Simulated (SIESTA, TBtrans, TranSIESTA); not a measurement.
# Transport through 3 W atoms in a Li chain (relaxed at zero bias, lead layers held), part 3 of 5

Aim: the current through 3 W atoms in a Li chain (relaxed at zero bias, lead layers held) as the bias grows, with the potential solved under bias. The current runs along the third cell vector; the first and last atoms are layers of the leads.

SIESTA 5.4.2, TranSIESTA 5.4.2 and TBtrans 5.4.2; PBE, numerical atomic orbitals (DZP), PseudoDojo norm-conserving files converted to PSML; Green functions with half-infinite leads (the session's first sound run).

So far, conductance (G₀): step 5 (T(E) at 0 V, case first run) 0.149. Also open channels of the lead: step 5 0.999.

### 6. The open system under bias, case first run, bias 0.1 V

This step: PBE, numerical atomic orbitals (DZP), PseudoDojo norm-conserving files converted to PSML; open system by non-equilibrium Green functions (TranSIESTA 5.4.2).

The lower lead's level is set to +0.05 eV and the upper one's to -0.05 eV. The run starts from the density of the voltage before, since a large jump in bias often fails to converge.

The input, DEV.fdf:

```
SystemLabel DEV
NumberOfAtoms 13
NumberOfSpecies 2
%block ChemicalSpeciesLabel
  1 3 Li
  2 74 W
%endblock ChemicalSpeciesLabel
LatticeConstant 1.0 Ang
%block LatticeVectors
  9.000000 0.000000 0.000000
  0.000000 9.000000 0.000000
  0.000000 0.000000 36.001600
%endblock LatticeVectors
AtomicCoordinatesFormat Ang
%block AtomicCoordinatesAndAtomicSpecies
  4.500000 4.500000 1.475000 1
  4.500000 4.500000 4.425000 1
  4.500000 4.500000 7.375000 1
  4.500000 4.500000 10.236788 1
  4.500000 4.500000 13.101468 1
  4.500000 4.500000 15.798036 2
  4.500000 4.500000 18.000778 2
  4.500000 4.500000 20.203522 2
  4.500000 4.500000 22.900096 1
  4.500000 4.500000 25.764780 1
  4.500000 4.500000 28.626600 1
  4.500000 4.500000 31.576600 1
  4.500000 4.500000 34.526600 1
%endblock AtomicCoordinatesAndAtomicSpecies
XC.Functional GGA
XC.Authors PBE
PAO.BasisSize DZP
PAO.EnergyShift 0.01 Ry
PAO.SplitNorm 0.15
Mesh.Cutoff 300 Ry
ElectronicTemperature 300 K
Spin non-polarized
MaxSCFIterations 120
SCF.MustConverge true
SCF.DM.Tolerance 0.002
SCF.H.Tolerance 0.03 eV
TS.SCF.DM.Tolerance 0.0001
TS.SCF.H.Tolerance 3.675e-04 Ry
SCF.Mixer.Method Pulay
SCF.Mixer.Weight 0.1
SCF.Mixer.History 4
WriteMullikenPop 1
PAO.Polarization.NonPerturbative true
%block kgrid.MonkhorstPack
  1 0 0 0.0
  0 1 0 0.0
  0 0 5 0.0
%endblock kgrid.MonkhorstPack
%block TS.Elecs
  Left
  Right
%endblock TS.Elecs
%block TS.Elec.Left
  HS ELEC.TSHS
  DM-init bulk
  chemical-potential Left
  semi-inf-direction -A3
  electrode-position 1
  bulk true
  Eta 0.0001 eV
  Out-of-core true
  tbt.Out-of-core false
%endblock TS.Elec.Left
%block TS.Elec.Right
  HS ELEC.TSHS
  DM-init bulk
  chemical-potential Right
  semi-inf-direction +A3
  electrode-position end -1
  bulk true
  Eta 0.0001 eV
  Out-of-core true
  tbt.Out-of-core false
%endblock TS.Elec.Right
%block TS.ChemPots
  Left
  Right
%endblock TS.ChemPots
%block TS.ChemPot.Left
  mu V/2
  contour.eq
    begin
      C-Left
      T-Left
    end
%endblock TS.ChemPot.Left
%block TS.Contour.C-Left
  part circle
  from -100.0 eV + V/2 to -10 kT + V/2
  points 40
  method g-legendre
%endblock TS.Contour.C-Left
%block TS.Contour.T-Left
  part tail
  from prev to inf
  points 10
  method g-fermi
%endblock TS.Contour.T-Left
%block TS.ChemPot.Right
  mu -V/2
  contour.eq
    begin
      C-Right
      T-Right
    end
%endblock TS.ChemPot.Right
%block TS.Contour.C-Right
  part circle
  from -100.0 eV - V/2 to -10 kT - V/2
  points 40
  method g-legendre
%endblock TS.Contour.C-Right
%block TS.Contour.T-Right
  part tail
  from prev to inf
  points 10
  method g-fermi
%endblock TS.Contour.T-Right
TS.Elecs.Neglect.Principal true
TS.Contours.Eq.Pole 2.5 eV
%block TS.Contours.nEq
  neq
%endblock TS.Contours.nEq
%block TS.Contour.nEq.neq
  part line
  from -|V|/2 - 5 kT to |V|/2 + 5 kT
  delta 0.02 eV
  method mid-rule
%endblock TS.Contour.nEq.neq
SaveElectrostaticPotential true
DM.UseSaveDM true
SolutionMethod transiesta
TS.Voltage 0.1 eV
TS.SCF.dQ.Converge false
TS.Contours.nEq.Eta 0.005 eV
```

Command:

```bash
$ OMP_NUM_THREADS=1 mpirun -n 4 siesta DEV.fdf > main.scf0.1.out
```

Output:

```text
[set-up: chosen lines alone; mixer, timer, moment and ruler lines and repeats of a warning are left out throughout]
                           *  WELCOME TO SIESTA  *
reinit: Reading from file DEV.fdf
reinit: System Label: DEV
Semicore shell(s) with  2 electrons included in the valence for Li
Semicore shell(s) with  8 electrons included in the valence for W
# WARNING: This information might be incomplete!
siesta: System type = bulk
initatomlists: Number of atoms, orbitals, and projectors:     13   117   176
redata: Spin configuration                          = none
redata: Mesh Cutoff                                 =   300.0000 Ry
redata: Max. number of SCF Iter                     =      120
Total number of electrons:    72.000000
siesta: k-grid: Number of k-points = 3
ts: Voltage                                         =    0.1000 Volts
ts: Electronic temperature                          =  300.000000 K
ts: Solution method                                 =    BTD
ts:           >> Electrodes <<
ts: >> Left
ts:   Semi-infinite direction for electrode         = negative wrt. E3
ts:   Chemical shift                                =    0.050000 eV
ts:   Electronic temperature                        =  300.000000 K
ts:   Bulk H, S in electrode region                 =    T
ts: >> Right
ts:   Semi-infinite direction for electrode         = positive wrt. E3
ts:   Chemical shift                                =   -0.050000 eV
ts:   Electronic temperature                        =  300.000000 K
ts:   Bulk H, S in electrode region                 =    T
ts:            >> Residual contour <<
ts:    Number of poles                              =   16
ts:    Number of poles                              =   16
ts:          >> Equilibrium contour <<
ts:         >> non-Equilibrium contour <<
 Left principal cell is perfect!
 Right principal cell is perfect!
Attempting to read DM, EDM from TSDE file... Succeeded...
                     *  WELCOME TO TRANSIESTA  *
InitMesh: MESH = 96 x 96 x 384 = 3538944
InitMesh: Mesh cutoff (required, used) =   300.000   314.428 Ry
[...]
transiesta: Charge distribution, target =     72.00000
Total charge                  [Q]  :     72.02879
Device                        [D]  :     53.54293
Left                          [E1] :     8.48522
Left                 / device [C1] :     0.50032
Right                         [E2] :     8.48522
Right                / device [C2] :     0.50032
Other                         [O]  :      0.51478
Excess charge                [dQ]  :  2.87916E-02
ts-q:         D        E1        C1        E2        C2         dQ
ts-q:    53.650     8.485     0.505     8.485     0.500  0.140E+00
[...]
iscf     Eharris(eV)        E_KS(eV)     FreeEng(eV)     dDmax    Ef(eV) dHmax(eV)
ts-scf:    1    -8200.920850    -8200.750760    -8200.750760  0.054380 -3.425717  1.835773
ts-q:    52.905     8.485     0.492     8.485     0.510 -0.608E+00
ts-scf:    2    -8190.947833    -8197.281241    -8197.281241  0.183471 -3.425717  7.369047
ts-q:    53.473     8.485     0.497     8.485     0.505 -0.393E-01
ts-scf:    3    -8202.537456    -8200.208725    -8200.208725  0.131572 -3.425717  1.001763
ts-q:    53.563     8.485     0.499     8.485     0.503  0.506E-01
ts-scf:    4    -8200.809536    -8200.527132    -8200.527132  0.025860 -3.425717  0.263163
ts-q:    53.542     8.485     0.499     8.485     0.503  0.291E-01
ts-scf:    5    -8200.384008    -8200.456424    -8200.456424  0.004967 -3.425717  0.083012
ts-q:    53.528     8.485     0.499     8.485     0.502  0.154E-01
ts-scf:    6    -8200.363097    -8200.410614    -8200.410614  0.004391 -3.425717  0.161942
ts-q:    53.534     8.485     0.499     8.485     0.502  0.214E-01
ts-scf:    7    -8200.453180    -8200.431879    -8200.431879  0.003328 -3.425717  0.094340
ts-q:    53.541     8.485     0.500     8.485     0.502  0.279E-01
ts-scf:    8    -8200.477492    -8200.454799    -8200.454799  0.003392 -3.425717  0.029500
ts-q:    53.522     8.485     0.500     8.485     0.502  0.916E-02
ts-scf:    9    -8200.328031    -8200.392693    -8200.392693  0.011947 -3.425717  0.244285
ts-q:    53.528     8.485     0.500     8.485     0.502  0.146E-01
ts-scf:   10    -8200.430530    -8200.411546    -8200.411546  0.001938 -3.425717  0.173292
ts-q:    53.559     8.485     0.500     8.485     0.502  0.454E-01
ts-scf:   11    -8200.607077    -8200.511906    -8200.511906  0.016948 -3.425717  0.236183
ts-q:    53.564     8.485     0.500     8.485     0.502  0.512E-01
ts-scf:   12    -8200.550198    -8200.531322    -8200.531322  0.001403 -3.425717  0.292021
ts-q:    53.526     8.485     0.499     8.485     0.502  0.126E-01
[... 72 further cycles ...]
ts-scf:   85    -8200.452499    -8200.457190    -8200.457190  0.000930 -3.425717  0.008671
ts-q:    53.541     8.485     0.499     8.485     0.502  0.274E-01
ts-scf:   86    -8200.456144    -8200.456667    -8200.456667  0.000102 -3.425717  0.010607
ts-q:    53.545     8.485     0.499     8.485     0.502  0.317E-01
ts-scf:   87    -8200.484594    -8200.470677    -8200.470677  0.002868 -3.425717  0.045694
ts-q:    53.545     8.485     0.499     8.485     0.502  0.317E-01
ts-scf:   88    -8200.471114    -8200.470896    -8200.470896  0.000150 -3.425717  0.045894
ts-q:    53.547     8.485     0.499     8.485     0.502  0.335E-01
ts-scf:   89    -8200.482292    -8200.476610    -8200.476610  0.001217 -3.425717  0.068131
ts-q:    53.541     8.485     0.499     8.485     0.502  0.282E-01
ts-scf:   90    -8200.442192    -8200.459469    -8200.459469  0.003434 -3.425717  0.000892
ts-q:    53.541     8.485     0.499     8.485     0.502  0.274E-01
ts-scf:   91    -8200.454238    -8200.456858    -8200.456858  0.000489 -3.425717  0.010244
ts-q:    53.537     8.485     0.499     8.485     0.502  0.234E-01
ts-scf:   92    -8200.430049    -8200.443526    -8200.443526  0.002339 -3.425717  0.059903
ts-q:    53.539     8.485     0.499     8.485     0.502  0.256E-01
ts-scf:   93    -8200.457983    -8200.450749    -8200.450749  0.001377 -3.425717  0.034010
ts-q:    53.541     8.485     0.499     8.485     0.502  0.281E-01
ts-scf:   94    -8200.467645    -8200.459203    -8200.459203  0.001614 -3.425717  0.001084
ts-q:    53.541     8.485     0.499     8.485     0.502  0.280E-01
ts-scf:   95    -8200.458344    -8200.458774    -8200.458774  0.000118 -3.425717  0.002808
ts-q:    53.541     8.485     0.499     8.485     0.502  0.280E-01
ts-scf:   96    -8200.458945    -8200.458859    -8200.458859  0.000022 -3.425717  0.002628
SCF Convergence by DM+H criterion
max |DM_out - DM_in|         :     0.0000224009
max |H_out - H_in|      (eV) :     0.0026284570
     Q(TS) - Q(dev)          :     0.0280407844
SCF cycle converged after 96 iterations
[...]
siesta: E_KS(eV) =            -8115.9291
[...]
Max    0.093072    constrained
[...]
Max    0.093072    constrained
[...]
transiesta: Charge distribution, target =     72.00000
Total charge                  [Q]  :     72.02804
Device                        [D]  :     53.54117
Left                          [E1] :     8.48522
Left                 / device [C1] :     0.49945
Right                         [E2] :     8.48522
Right                / device [C2] :     0.50219
Other                         [O]  :      0.51478
Excess charge                [dQ]  :  2.80408E-02
[...]
siesta: Final energy (eV):
siesta:  Band Struct. =   -2368.986777
siesta:       Kinetic =    3088.379601
siesta:       Hartree =    7619.153784
siesta:         Edftu =       0.000000
siesta:       Eso     =       0.000000
siesta:    Ext. field =       0.000000
siesta:         Exch. =   -1677.832803
siesta:         Corr. =    -106.938321
siesta:     Bulk bias =       0.000000
siesta:   Exch.-corr. =   -1784.771123
siesta:  Ion-electron =  -19210.419857
siesta:       Ion-ion =    2171.728463
siesta:       Ekinion =       0.000000
siesta: D3 dispersion =       0.000000
siesta:         Total =   -8115.929132
ts:         E-dN  =      -0.139478
ts:     Band Stru =   -1730.249549
ts:       Kinetic =    2243.676469
ts:      Ion-elec =  -18450.246452
ts:         Total =   -8200.458859
siesta:         Fermi =      -3.425717
siesta: Atomic forces (eV/Ang):
siesta:      1    0.000000   -0.000000   -0.018220
siesta:      2   -0.000000   -0.000000    0.039871
siesta:      3   -0.000000   -0.000000   -0.012745
siesta:      4   -0.000000   -0.000000   -0.087879
siesta:      5    0.000000   -0.000000   -0.049154
siesta:      6   -0.000000    0.000000    0.081546
siesta:      7    0.000000   -0.000000   -0.093072
siesta:      8    0.000000    0.000000    0.068484
siesta:      9    0.000000    0.000000   -0.004411
siesta:     10    0.000000   -0.000000    0.068801
siesta:     11   -0.000000    0.000000    0.036398
siesta:     12   -0.000000   -0.000000   -0.018753
siesta:     13   -0.000000   -0.000000   -0.014596
siesta: ----------------------------------------
siesta:    Tot   -0.000000    0.000000   -0.003728
[...]
WARNING: BASIS_ENTHALPY and BASIS_HARRIS_ENTHALPY files are deprecated. They will be removed in future releases.
[...]
Mulliken Atomic Populations:
Atom #   charge [q] valence [e]  Species
     1    -0.000001    3.000001  Li
     2    -0.002970    3.002970  Li
     3     0.010633    2.989367  Li
     4     0.040197    2.959803  Li
     5    -0.183828    3.183828  Li
     6     0.205671   13.794329  W
     7    -0.166130   14.166130  W
     8     0.193426   13.806574  W
     9    -0.183850    3.183850  Li
    10     0.052519    2.947481  Li
    11     0.008363    2.991637  Li
    12    -0.002069    3.002069  Li
    13    -0.000001    3.000001  Li
--------------------
 Total    -0.028041
dhscf: Vacuum level (max, mean) =    0.088833   -0.036242 eV
[...]
Job completed
Job completed
```

Wall time 85 s (4 MPI ranks of Arm Neoverse V2, shared host); peak memory 1.2 GiB.

Numbers from this step:

```
excess charge of the open region : 0.028 e
```

The potential energy less that at 0 V, bias 0.1 V oscillates, so the rows of the table below give means over windows of 2 Å about each position, cut where the curve ends. Its maxima inside the range that stand out by 2 % of the span (Å: eV): 7.7: 0.0581, 13.8: 0.0924, 17.2: 0.0167, 20.5: 0.0327, 25.6: -0.0170. Its minima: 10.8: 0.0178, 15.5: -0.0238, 18.8: -0.00911, 22.3: -0.0940, 29.1: -0.0621.

Electrostatic, mean over the points within 1.5 Å of the atoms' projections. Potential energy less that at 0 V, bias 0.1 V against z; means over each step:

```csv
z (Å),"potential energy less that at 0 V, bias 0.1 V (eV)"
0,0.0500
2,0.0501
4,0.0509
6,0.0549
8,0.0561
10,0.0289
12,0.0381
14,0.0717
16,-0.00283
18,0.00430
20,0.0126
22,-0.0694
24,-0.0480
26,-0.0251
28,-0.0561
30,-0.0584
32,-0.0522
34,-0.0507
```

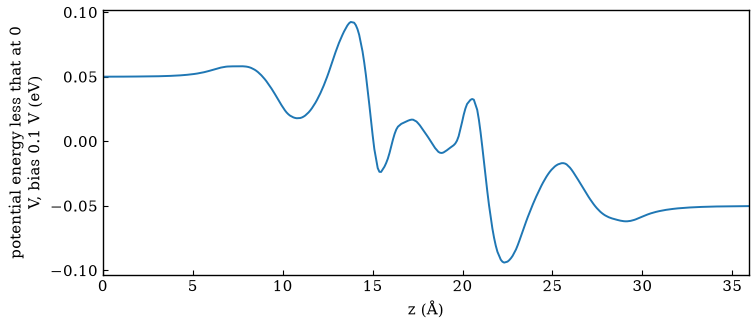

Potential energy less that at 0 V, bias 0.1 V, plotted against z.

The open region is not held to a fixed charge; it ends 0.028 electron over neutrality, which is small. Over a third of the bias falls in the electrode layers or within 2 Å of them; a longer scattering region was not tried.

### 7. Transmission and current under bias, case first run, bias 0.1 V

This step: PBE, numerical atomic orbitals (DZP), PseudoDojo norm-conserving files converted to PSML; open system by non-equilibrium Green functions (TBtrans 5.4.2).

The transmission is formed anew from the Hamiltonian under bias, and the current is its integral weighted by the difference of the leads' Fermi functions.

The input, TBT.fdf:

```
TS.Voltage 0.1 eV
%block TBT.k
  1 0 0 0.0
  0 1 0 0.0
  0 0 1 0.0
%endblock TBT.k
%block TBT.Contour.line
  from -2.0125 eV to 2.0125 eV
  delta 0.025 eV
  method mid-rule
%endblock TBT.Contour.line
TBT.T.Bulk true
TBT.DOS.Gf true
TBT.T.Eig 3
TBT.Elecs.Eta 0.0001 eV
TBT.DOS.A true
TBT.Current.Orb true
%include DEV.fdf
```

Command:

```bash
$ OMP_NUM_THREADS=1 mpirun -n 4 tbtrans TBT.fdf > main.tbt0.1.out
```

Output:

```text
[set-up: chosen lines alone; mixer, timer, moment and ruler lines and repeats of a warning are left out throughout]
                           *  WELCOME TO TBtrans  *
reinit: Reading from file TBT.fdf
reinit: System Label: DEV
tbt: Number of transport k-points = 1
tbt: Electronic temperature (reference)             =  300.0000 K
tbt: Voltage                                        =    0.1000 Volts
tbt:           >> Electrodes <<
tbt: >> Left
tbt:   Chemical shift                               =    0.050000 eV
tbt:   Electronic temperature                       =  300.000000 K
tbt:   Electrode self-energy imaginary Eta          =  0.1000E-03 eV
tbt: >> Right
tbt:   Chemical shift                               =   -0.050000 eV
tbt:   Electronic temperature                       =  300.000000 K
tbt:   Electrode self-energy imaginary Eta          =  0.1000E-03 eV
ts:              >> TBtrans contour <<
 Left principal cell is perfect!
 Right principal cell is perfect!
Region (7): [A]-device
  [ 4 -- 10 ]
  [ 1 -- 3 ]
  [ 4 -- 5 ]
  [ 11 -- 13 ]
  [ 9 -- 10 ]
Region (2): [TRI] device region
tbt: [memory] sum of electrode and sparse: 396.668 kB
tbt: Estimated file size of DEV.TBT.nc: 3.815 MB
[...]
Currents (ensure entire Fermi function window):
Left -> Right, V [V] / I [A]: 0.100000     V / 0.730978E-06 A
Left -> Right, V [V] / P [W]: 0.100000     V / -.417344E-07 W
```

Wall time 0.68 s (4 MPI ranks); peak memory 0.19 GiB.

This step gave:

| Property | Result |
| --- | --- |
| transmission at the Fermi level | 0.1133 |
| current | 1.46e-6 A, both spins |

One spin; bias 0.1 V; set to 0 where a lead has no channel. Table of transmission by energy, zero at the mean Fermi level:

```csv
energy (eV),transmission
-2.0000,0
-1.7500,0
-1.5000,0
-1.2500,0
-1.0000,0
-0.7500,0
-0.5000,0.144
-0.2500,0.363
-0.1500,0.397
0.0000,0.113
0.2500,0.921
0.5000,0.700
0.7500,0.335
1.0000,0.141
1.2500,0.0549
1.5000,8.0e-4
1.6500,2.00
1.7500,1.80
2.0000,0.805
```

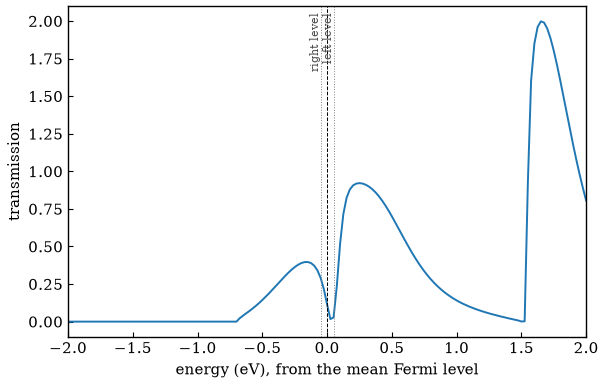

Transmission, plotted against energy.

The current is 1.46 μA for both spins, so I/V is 0.189 G0. TBtrans prints one spin, half of that.

### 8. The open system under bias, case first run, bias 0.2 V

This step: PBE, numerical atomic orbitals (DZP), PseudoDojo norm-conserving files converted to PSML; open system by non-equilibrium Green functions (TranSIESTA 5.4.2).

The bias moves on to 0.2 V from the last converged density.

Edit DEV.fdf of step 6 so:

```diff
@@ -137,3 +137,3 @@
 SolutionMethod transiesta
-TS.Voltage 0.1 eV
+TS.Voltage 0.2 eV
 TS.SCF.dQ.Converge false
```

Command:

```bash
$ OMP_NUM_THREADS=1 mpirun -n 4 siesta DEV.fdf > main.scf0.2.out
```

Output:

```text
[set-up: chosen lines alone; mixer, timer, moment and ruler lines and repeats of a warning are left out throughout]
                           *  WELCOME TO SIESTA  *
reinit: Reading from file DEV.fdf
reinit: System Label: DEV
Semicore shell(s) with  2 electrons included in the valence for Li
Semicore shell(s) with  8 electrons included in the valence for W
# WARNING: This information might be incomplete!
siesta: System type = bulk
initatomlists: Number of atoms, orbitals, and projectors:     13   117   176
redata: Spin configuration                          = none
redata: Mesh Cutoff                                 =   300.0000 Ry
redata: Max. number of SCF Iter                     =      120
Total number of electrons:    72.000000
siesta: k-grid: Number of k-points = 3
ts: Voltage                                         =    0.2000 Volts
ts: Electronic temperature                          =  300.000000 K
ts: Solution method                                 =    BTD
ts:           >> Electrodes <<
ts: >> Left
ts:   Semi-infinite direction for electrode         = negative wrt. E3
ts:   Chemical shift                                =    0.100000 eV
ts:   Electronic temperature                        =  300.000000 K
ts:   Bulk H, S in electrode region                 =    T
ts: >> Right
ts:   Semi-infinite direction for electrode         = positive wrt. E3
ts:   Chemical shift                                =   -0.100000 eV
ts:   Electronic temperature                        =  300.000000 K
ts:   Bulk H, S in electrode region                 =    T
ts:            >> Residual contour <<
ts:    Number of poles                              =   16
ts:    Number of poles                              =   16
ts:          >> Equilibrium contour <<
ts:         >> non-Equilibrium contour <<
 Left principal cell is perfect!
 Right principal cell is perfect!
Attempting to read DM, EDM from TSDE file... Succeeded...
                     *  WELCOME TO TRANSIESTA  *
InitMesh: MESH = 96 x 96 x 384 = 3538944
InitMesh: Mesh cutoff (required, used) =   300.000   314.428 Ry
[...]
transiesta: Charge distribution, target =     72.00000
Total charge                  [Q]  :     72.02801
Device                        [D]  :     53.54114
Left                          [E1] :     8.48522
Left                 / device [C1] :     0.49945
Right                         [E2] :     8.48522
Right                / device [C2] :     0.50219
Other                         [O]  :      0.51478
Excess charge                [dQ]  :  2.80132E-02
ts-q:         D        E1        C1        E2        C2         dQ
ts-q:    53.834     8.485     0.505     8.485     0.505  0.329E+00
[...]
iscf     Eharris(eV)        E_KS(eV)     FreeEng(eV)     dDmax    Ef(eV) dHmax(eV)
ts-scf:    1    -8201.071177    -8201.080689    -8201.080689  0.086320 -3.425717  4.073741
ts-q:    52.263     8.485     0.491     8.485     0.523 -0.124E+01
ts-scf:    2    -8173.819935    -8192.870368    -8192.870368  0.297135 -3.425717 12.724502
[... further lines left out ...]
ts-scf:  118    -8200.741991    -8200.592764    -8200.592764  0.030584 -3.425717  0.637502
ts-q:    53.658     8.485     0.497     8.485     0.506  0.147E+00
ts-scf:  119    -8200.900085    -8200.768793    -8200.768793  0.041971 -3.425717  1.498309
ts-q:    53.601     8.485     0.497     8.485     0.506  0.900E-01
ts-scf:  120    -8200.481183    -8200.626040    -8200.626040  0.035345 -3.425717  0.764679
SCF_NOT_CONV: SCF did not converge in maximum number of steps (required).
[...]
Stopping Program from Node:    0
```

It took 1.7 min on 4 MPI ranks; peak memory 1.2 GiB.

No converged result was reached; the numbers in the log don't describe the system.

Under bias the cycle did not settle; smaller steps in voltage or gentler mixing are the usual cure. The sweep ends here.

[end of part 3 of 5]

[Logs are printed without paths, hosts, clocks, repeated set-up lines and the standing remarks that a program may print on its own settings, such as how far it seeks lower states.]

[Hosts, paths, dates, database ids (printed as entryN), source tags and the programs' standing remarks are cut or masked in the printed files.]

[The hand estimate by Mott's formula is printed only where it lies within 25 % of the full integral.]
